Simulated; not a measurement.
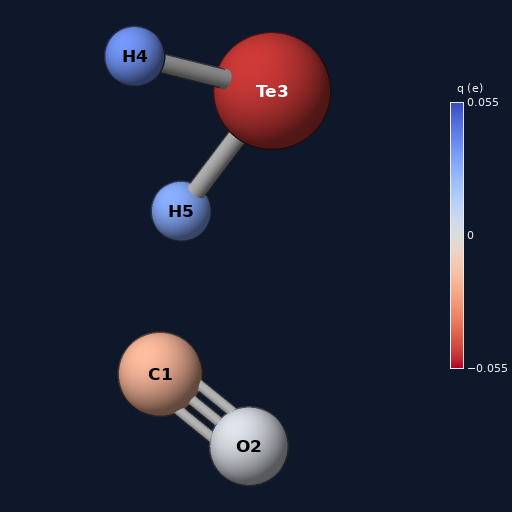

Atoms are coloured by their Mulliken charges. The computed structure is the end point of a PBE-D4/def2-SVP optimisation. No frequency run is at hand to confirm it as a minimum. Properties computed with RKS PBE-D4/def2-SVP, core potentials on Te.

List the Mulliken charges.

```
atom  value (e)
  C1      −0.02
  O2       0.00
 Te3      −0.05
  H4       0.04
  H5       0.03
```

Mulliken values depend strongly on the basis set and can even reverse the polarity of a bond.

Time and hardware: the run behind this (5 atoms in its input) needed 34 s (wall time) on 2 threads of Arm Neoverse V1. The host was shared, and the program was a development build.
